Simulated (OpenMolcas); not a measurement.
**A workflow on C2H3FO (acetyl fluoride)**

We compute a single-point energy (HF/ANO-R0), then the excited states (CASSCF(8,7)/ANO-R3) of C2H3FO (acetyl fluoride). 

The calculation is run with OpenMolcas 26.06.

## Step 1: Starting point

C2H3FO has 7 atoms, charge 0, and is taken as a singlet. SMILES: `CC(=O)F`. The shape is that of a GFN2-xTB optimisation.

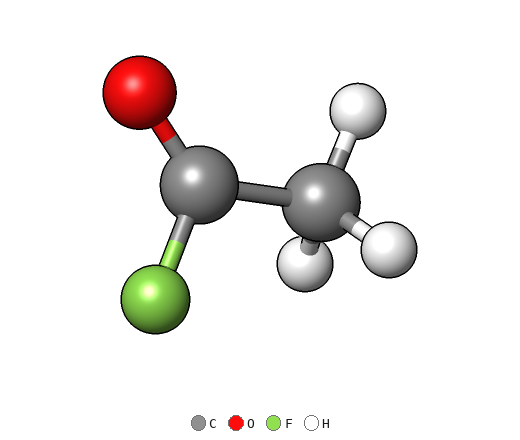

Viewed from a chosen angle; carbon grey, oxygen red, fluorine green, hydrogen white.

## Step 2: A single-point energy at HF/ANO-R0 (sfX2C) (run 1)

Contents of coord.xyz:

```xyz
7

C      0.487480     0.014070     0.446580
C     -0.696460    -0.034420    -0.448050
O     -1.843570    -0.137060    -0.201820
F     -0.304710     0.066810    -1.755740
H      0.179210    -0.110540     1.479800
H      1.186800    -0.769790     0.161010
H      0.991240     0.970930     0.318210
```

Contents of step1.inp:

```
&gateway
 coord = coord.xyz
 basis = ANO-R0
 group = NoSym

&seward

&scf
 prorbitals = 1 1
```

Launch:

```sh
$ export MOLCAS_MEM=1860
$ pymolcas step1.inp > step1.log
```

What it wrote:

```text
--- Start Module: gateway ---
[...]
--- Stop Module: gateway /rc=_RC_ALL_IS_WELL_ ---
--- Start Module: seward ---
[...]
      Basis functions           23
--- Stop Module: seward /rc=_RC_ALL_IS_WELL_ ---
[...]
--- Start Module: scf ---
[...]
       Convergence after  12 Iterations
[...]
::    Total SCF energy                               -251.4367481013
[...]
      Total spin, S                                     0.0000000000
[...]
      Total electronic charge=   32.000000
      Total            charge=   -0.000000
[...]
      Dipole Moment (debye):
      Origin of the operator (angstrom)=   -0.5710   -0.0173   -0.5584
                   X=  1.1098E+00               Y=  6.2847E-02               Z=  6.2856E-01           Total=  1.2770E+00
      Quadrupole Moment (debye*angstrom):
[...]
--- Stop Module: scf /rc=_RC_ALL_IS_WELL_ ---
[...]
```

It took 2.4 s on 1 thread of Arm Neoverse V1, shared host; peak memory 0.38 GiB.

## Step 3: The vertical excitations at CASSCF(8,7)/ANO-R3 (sfX2C, RICD fitting, 3 states averaged) (run 2)

coord.xyz is that of step 2.

Contents of step2.inp:

```
* C2H3FO CASSCF

&GATEWAY
  Coord = coord.xyz
  Basis = ANO-R0
  Group = NoSym

&SEWARD

&RASSCF
  FileOrb = $CurrDir/step1.ScfOrb
  Spin = 1
  Nactel = 8 0 0
  Inactive = 12
  Ras2 = 7
  CIRoot = 3 3 1
  OrbListing = Nothing
>>> COPY $Project.RunFile RUNFIL1
>>> COPY $Project.RasOrb INPORB

&GATEWAY
  Coord = coord.xyz
  Basis = ANO-R3
  Group = NoSym
  RICD

&SEWARD
>>> COPY $Project.RunFile RUNFIL2

&EXPBAS

&RASSCF
  FileOrb = $Project.ExpOrb
  Spin = 1
  Nactel = 8 0 0
  Inactive = 12
  Ras2 = 7
  CIRoot = 3 3 1
  OrbListing = Nothing
  OrbAppear = Compact
```

Launch:

```sh
$ export MOLCAS_MEM=1860
$ pymolcas step2.inp > step2.log
```

What it wrote:

```text
--- Start Module: gateway ---

                                              &GATEWAY

                       available to each process: 1.9 GB of memory, 1 thread

++    Symmetry information:
      ---------------------

                    Character Table for C1

                             E
                    a        1  x, y, xy, Rz, z, xz, Ry, yz, Rx, I
--

++    Basis set information:
      ----------------------

      Basis set label: C.ANO-R...2S1P.

      Electronic valence basis set:
      ------------------
      Associated Effective Charge   6.000000 au
      Associated Actual Charge      6.000000 au
      Nuclear Model: Finite nucleus - Gaussian distribution
        Gaussian exponent, Xi/bohr**(-2):  6.80775E+08

      Shell  nPrim  nBasis  Cartesian Spherical Contaminant
         s      12       2        X
         p       7       1        X

      Basis set label: O.ANO-R...2S1P.

      Electronic valence basis set:
      ------------------
      Associated Effective Charge   8.000000 au
      Associated Actual Charge      8.000000 au
      Nuclear Model: Finite nucleus - Gaussian distribution
        Gaussian exponent, Xi/bohr**(-2):  5.86314E+08

      Shell  nPrim  nBasis  Cartesian Spherical Contaminant
         s      13       2        X
         p       8       1        X

[... 232 lines left out ...]
 ###    WARNING: Large orbital rotation.                                     ###
[... 22 lines left out ...]
      printout of CI-coefficients larger than  0.05 for root  1
[... 17 lines left out ...]
      printout of CI-coefficients larger than  0.05 for root  3
[... 18 lines left out ...]
      *                                                    Final results                                                     *
[... 21 lines left out ...]
::    RASSCF root number  3 Total energy:   -251.19996197
[... 189 lines left out ...]
      Dipole Moment (debye):
[... 54 lines left out ...]
      Spin density orbitals for root   3 are written to the SPDORB.3 file
[... 331 lines left out ...]
      printout of CI-coefficients larger than  0.05 for root  1
[... 18 lines left out ...]
      printout of CI-coefficients larger than  0.05 for root  3
[... 18 lines left out ...]
      *                                                    Final results                                                     *
[... 21 lines left out ...]
::    RASSCF root number  3 Total energy:   -251.76772705
[... 185 lines left out ...]
      Dipole Moment (debye):
[... 22 lines left out ...]
                   C1       C2       O3       F4       H5       H6       H7
      Nuclear      6.0000   6.0000   8.0000   9.0000   1.0000   1.0000   1.0000
      Electronic  -6.7969  -5.6559  -8.3173  -9.0648  -0.7216  -0.7218  -0.7217

      Total       -0.7969   0.3441  -0.3173  -0.0648   0.2784   0.2782   0.2783
--

      Natural Bond Order analysis for root number:  3

++    Natural Bond Order analysis
      ---------------------------
      Based on LoProp computed density
      -------------------------------------------------------------------------------------
      Atom A       Atom B       Bond Order
      -------------------------------------------------------------------------------------
      NBO located      0.995 non-bonded electrons on atom C1
      NBO located      0.997 non-bonded electrons on atom C2
      NBO located      0.999 non-bonded electrons on atom O3
      NBO located      1.000 non-bonded electrons on atom F4
      The remaining   13.600 electrons are to be considered as diffuse
--

--

      Average orbitals are written to the RASORB file
      Natural orbitals for root   1 are written to the RASORB.1 file
      Natural orbitals for root   2 are written to the RASORB.2 file
      Natural orbitals for root   3 are written to the RASORB.3 file
      Spin density orbitals for root   1 are written to the SPDORB.1 file
      Spin density orbitals for root   2 are written to the SPDORB.2 file
      Spin density orbitals for root   3 are written to the SPDORB.3 file

--- Stop Module: rasscf /rc=_RC_NOT_CONVERGED_ ---
           step2.RasOrb.3 step2.rasscf.h5 step2.SpdOrb.1 step2.SpdOrb.2 step2.SpdOrb.3 xmldump
--- Module rasscf spent 5 minutes 20 seconds ---

.#######################.
.# Convergence problem #.
.#######################.

    Timing: Wall=336.27 User=328.44 System=7.49
```

Run time: 5.6 min. Hardware: 1 thread of Arm Neoverse V1, shared host; peak memory 0.38 GiB.

The iterations ended before the threshold was met.

## Step 4: What came out

```
                       quantity                      value
 run 1, HF/ANO-R0: total energy              -251.43675 Eh
run 1, HF/ANO-R0: dipole moment                     1.28 D
  run 1, HF/ANO-R0: HOMO energy                  -12.37 eV
  run 1, HF/ANO-R0: LUMO energy                    5.28 eV
run 1, HF/ANO-R0: HOMO–LUMO gap                   17.65 eV
      run 2, CASSCF(8,7)/ANO-R3  no result (not converged)
```

What this shows: 1 of the 2 runs did not end normally.
